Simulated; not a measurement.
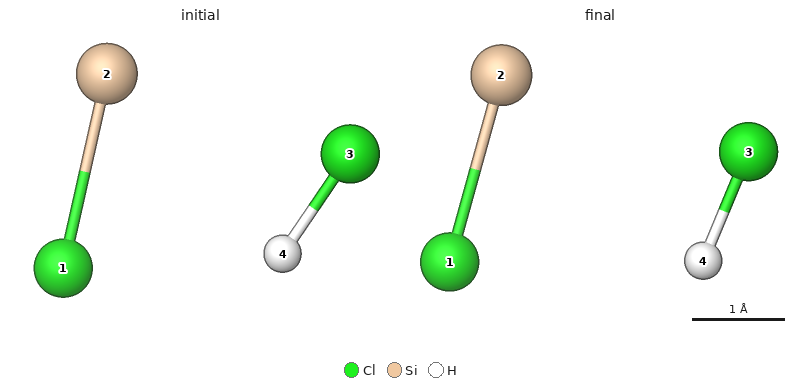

The structure of SiHCl₂ (multiplicity 2) before (left) and after (right) a relaxation, at one scale.

A ball-and-stick model, seen face on.

Computed with UKS PBE0-D4/def2-TZVP.

Input
```yaml
crystal:
  periodic: [false, false, false]
  atoms:
    - {symbol: Cl, position_ang: [-1.712985, 0.038830, 0.636594]}
    - {symbol: Si, position_ang: [0.410145, -0.401238, 0.615535]}
    - {symbol: Cl, position_ang: [0.106156, -0.421548, -2.169594]}
    - {symbol: H, position_ang: [-1.082510, -0.161659, -1.673637]}
basis:
  gaussian: {orbitals: def2-TZVP}
magnetization: {spin_polarized: true, initial_magnetization: 1}
hamiltonian: {xc: pbe0, dispersion: d4}
relax: {f_tol: 0.005, max_steps: 200}
```

Launched with:
```bash
dft run in.yaml --threads 2 --pin off --events-out ev --progress --plain --max-ram 4352MiB
```

Summarise the run.

H4 moves most after the best rigid fit: 0.24 Å. Largest moves by element: H 0.24 Å, Cl 0.16 Å, Si 0.06 Å. Near-neighbour distances that change, for instance: Cl1–Si2 2.168 → 2.109 Å, Cl3–H4 1.314 → 1.285 Å. The energy falls by 3.12 kJ/mol in 6 geometry steps. The largest force component goes from 0.53 to 0.0016 eV/Å. Cost: 26 s on 2 threads of Arm Neoverse V2, on a shared host.

Limits of the set-up: the start holds two separate molecules, 2.4 Å apart at their closest, whose relative position is a soft coordinate.
